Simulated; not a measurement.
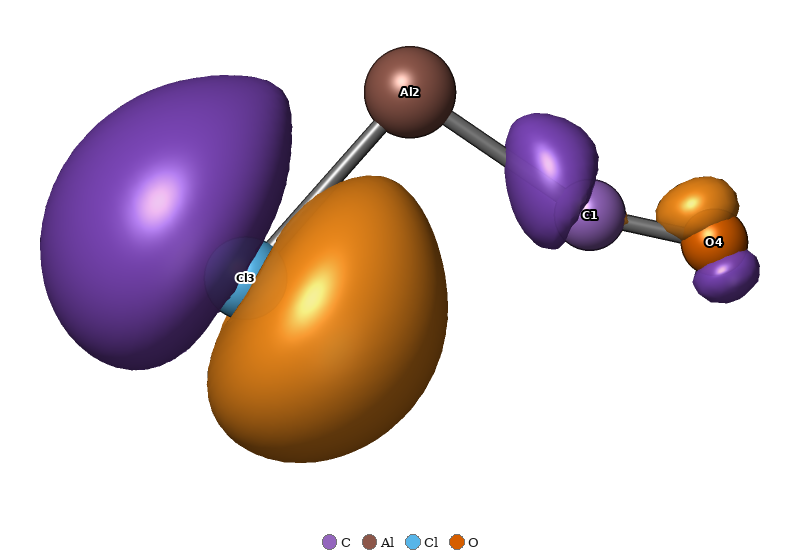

The picture shows: CAlClO (SMILES O=[C-][Al][Cl]) (charge −1, doublet). The HOMO−1 (β) at ±0.08 Å⁻³ᐟ² (orange and purple are the two phases), seen at a tilt.

Geometry: r2SCAN-D4/def2-SVPD.

The calculation used isolated molecule in a Gaussian basis; Kohn-Sham density functional theory, functional PBE0.

The calculation's input:

```
crystal:
  periodic: [false, false, false]
  atoms:
    - {symbol: C, position_ang: [0.818144, -0.013517, -0.686418]}
    - {symbol: Al, position_ang: [-0.403780, -1.614935, -0.692362]}
    - {symbol: Cl, position_ang: [-2.249571, -0.580866, 0.219532]}
    - {symbol: O, position_ang: [1.805608, 0.612718, -0.859661]}
basis:
  gaussian: {orbitals: def2-TZVPD}
hamiltonian: {xc: pbe0}
total_charge: -1
output: {forces: true, orbitals: {seedname: orbitals}}
magnetization: {spin_polarized: true, initial_magnetization: 1}
```

Command:

```sh
dft run input.yaml --threads 2 --pin off --max-ram 4350MiB --events-out events.jsonl --progress --plain --runs-dir runs
```

> What is the character of this orbital?

It lies mainly on Cl3 (about 90 %); it is symmetric in the molecular plane (an in-plane orbital: σ, lone-pair or in-plane π type); largely a lone pair of Cl3. Its energy is −3.95 eV.

Timing: the run behind this (4 atoms in its input) took 7.2 s (wall time) on 2 threads of Intel Xeon 6975P-C (Granite Rapids). The host was shared with other jobs. The program was a development build.
